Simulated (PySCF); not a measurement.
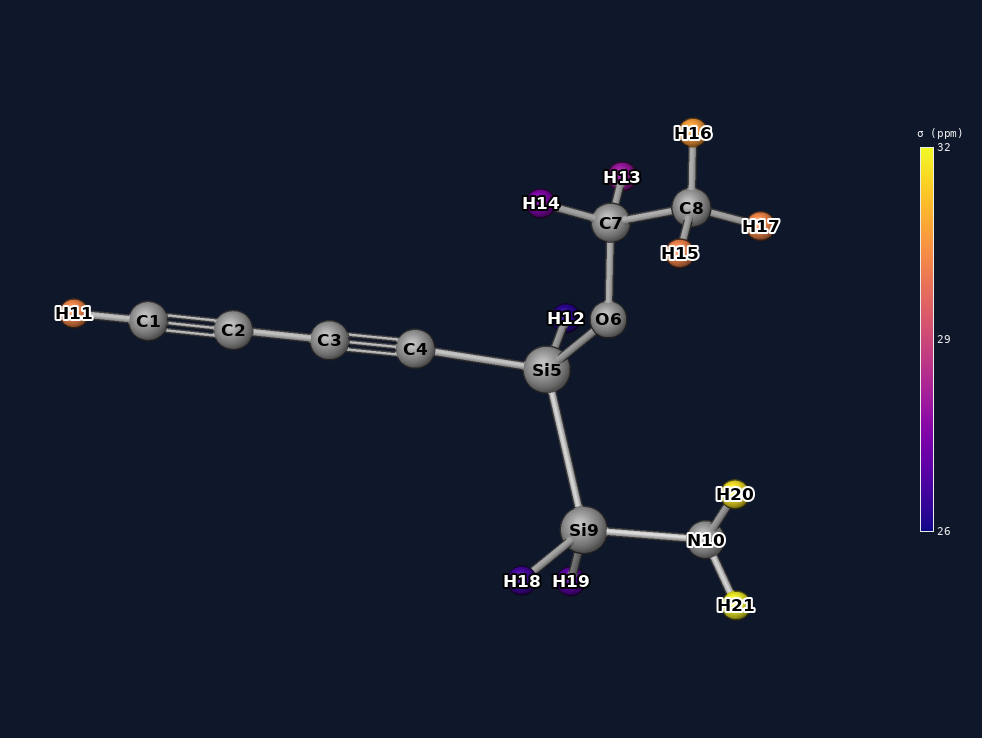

Atoms are coloured by their isotropic NMR shieldings (H only, the others grey). The geometry was computed by an optimisation with GFN2-xTB. No frequency run is at hand to confirm it as a minimum. Method: GIAO PBE0/pcSseg-1 NMR shielding, non-relativistic, gas phase (PySCF 2.14.0).

Question: Which H atom is the most shielded (lowest chemical shift)?

Answer: H21 (31.88 ppm).

Question: Which H atom is the least shielded (highest chemical shift)?

Answer: H12 (26.33 ppm).

Question: How wide is the range of H shifts?

Answer: 5.55 ppm.

List the isotropic NMR shieldings of the H atoms.

```
atom  σ (ppm)
 H11    30.25
 H12    26.33
 H13    27.97
 H14    27.51
 H15    30.20
 H16    30.65
 H17    30.27
 H18    26.64
 H19    26.99
 H20    31.70
 H21    31.88
```

The geometry is semi-empirical. Around Si such bond lengths and angles can be off by a tenth of an ångström or more and by several degrees, and values that hang on the shape move with them.

Timing: the PBE0/pcSseg-1 NMR shielding run behind this (21 atoms in its input) took 2.1 min of wall time on one thread of Arm Neoverse N1, with a peak memory of 1.1 GiB. The host was shared, so the time is rough.
